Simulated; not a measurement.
**H₄O₂Si···PH₃: density, localisation and related maps**

Input file:

```
crystal:
  periodic: [false, false, false]
  atoms:
    - { symbol: Si, position_ang: [0.0, 0.0, 0.0] }
    - { symbol: H, position_ang: [0.0, 0.0, 1.81] }
    - { symbol: H, position_ang: [1.3768, 0.0, -0.4862] }
    - { symbol: O, position_ang: [-0.7913, 1.3709, -0.5594] }
    - { symbol: H, position_ang: [-1.7491, 1.1401, -0.7818] }
    - { symbol: O, position_ang: [-0.7913, -1.3709, -0.5594] }
    - { symbol: H, position_ang: [-1.2459, -1.8365, 0.2129] }
    - { symbol: P, position_ang: [1.2944, -1.9656, 0.782] }
    - { symbol: H, position_ang: [0.4981, -3.1353, 0.6631] }
    - { symbol: H, position_ang: [2.4646, -2.108, -0.0096] }
    - { symbol: H, position_ang: [0.522, -0.7926, 1.8858] }
basis:
  gaussian: { orbitals: cc-pVDZ }
hamiltonian:
  xc: pbe
  dispersion: d4
relax:
  f_tol: 0.15
  max_steps: 25
  restrain:
    - { distance: [0, 7], at: 3.38, k: 30.0 }
    - { distance: [10, 1], at: 1.86, k: 30.0 }
    - { distance: [0, 1], at: 1.46, k: 30.0 }
    - { distance: [10, 7], at: 1.42, k: 30.0 }
output:
  orbitals: {}
```

Run with:

```sh
dft run input.yaml --threads 2 --pin off --max-ram 3072MiB --backend cpu --events-out ev --progress --plain --runs-dir out
```

The fields are those of the run's last geometry, not of the input's.

Not at a stationary point (largest force 1.0 eV/Å).

All numbers below come from RKS PBE-D4/cc-pVDZ.

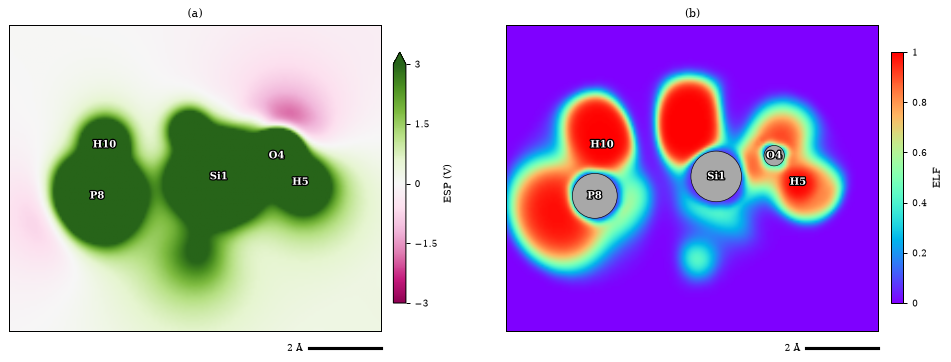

Figure 1. (a) electrostatic potential; (b) electron localisation function on the plane of atoms Si1, O4 and H5. Grey discs cover the atomic cores in the ELF map.

### What do the fields say about this system?

The plane passes through Si, O, H and P nuclei.
Si–O (1.70 Å): the ELF peaks at about 0.85 between the atoms (a shared but strongly polarised pair).
O–H (0.98 Å): the ELF climbs to about 1 towards the hydrogen, as it does in any bond to H (a covalent bond by its length).
P–H (1.45 Å): the ELF climbs to about 1 towards the hydrogen.
The ELF also peaks beside P8 and O4, away from the bonds: lone-pair regions.
Outside the dense part of the complex the potential is most negative (−1.8 V) near O4.

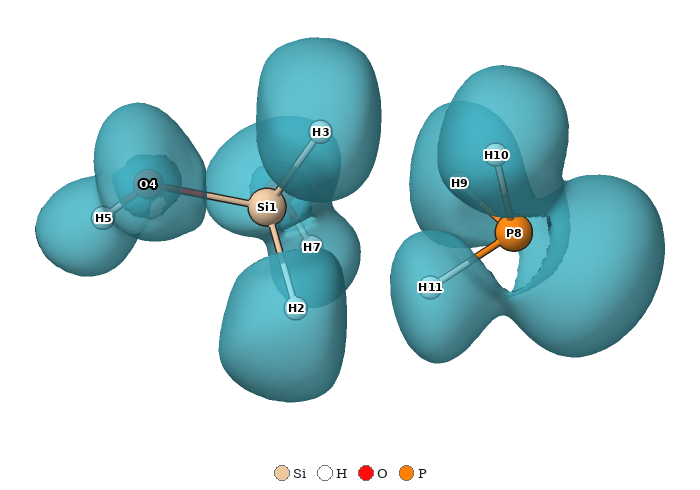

Figure 2. Isosurface of the electron localisation function at 0.75 (cyan), seen from one side. Core shells and regions of very low density are left out.

### What do the ELF domains correspond to?

At this value the surface marks out two regions around hydrogen nuclei, two joined regions spread over several atoms (H, O), in which their bonds and any lone pairs are merged and one joined region spread over several atoms (H, P), in which their bonds and any lone pairs are merged.


Si1···H11 (2.49 Å): the ELF dips to about 0.10 between them.

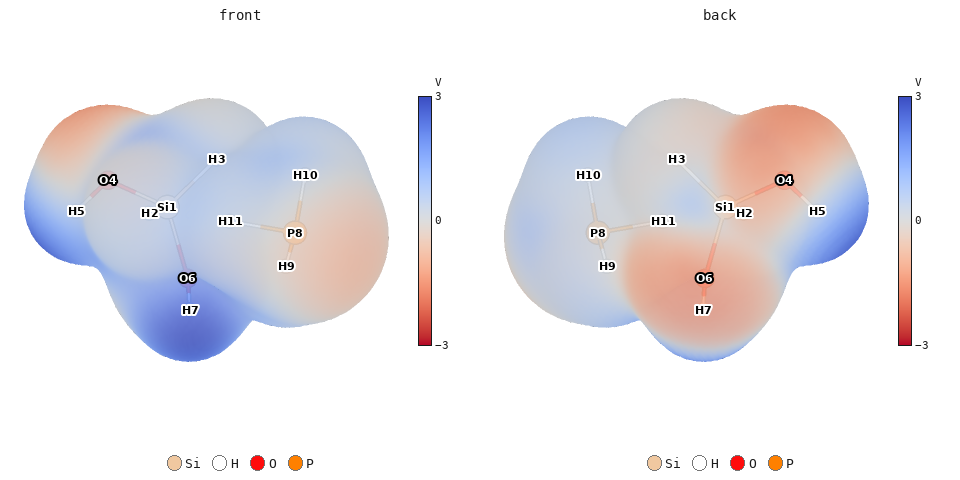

Figure 3. The electrostatic potential painted on the density surface at 0.002 e/bohr³, seen from the front and from behind; the colour scale runs from red (negative) to blue (positive).

### Describe the electrostatic potential map.

The most negative region (about −1.4 V) lies over O4, the most positive (about +2.6 V) over H7. O4 is a likely acceptor of a hydrogen bond.

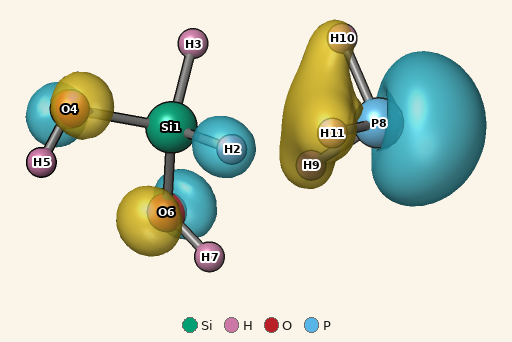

Figure 4. The HOMO at ±0.15 Å⁻³ᐟ² (yellow and cyan are the two phases), seen at a tilt.

### Where does this orbital lie, and at what energy?

It lies mainly on P8 (about 60 %), O6 (about 10 %) and O4 (about 10 %). Its energy is −6.49 eV.

Run time: the PBE-D4/cc-pVDZ relaxation behind this (11 atoms in its input) took 23 s of wall time on 2 threads of Arm Neoverse V2, with a peak memory of 0.14 GiB. The host was shared, so the time is rough. The program was a development build.
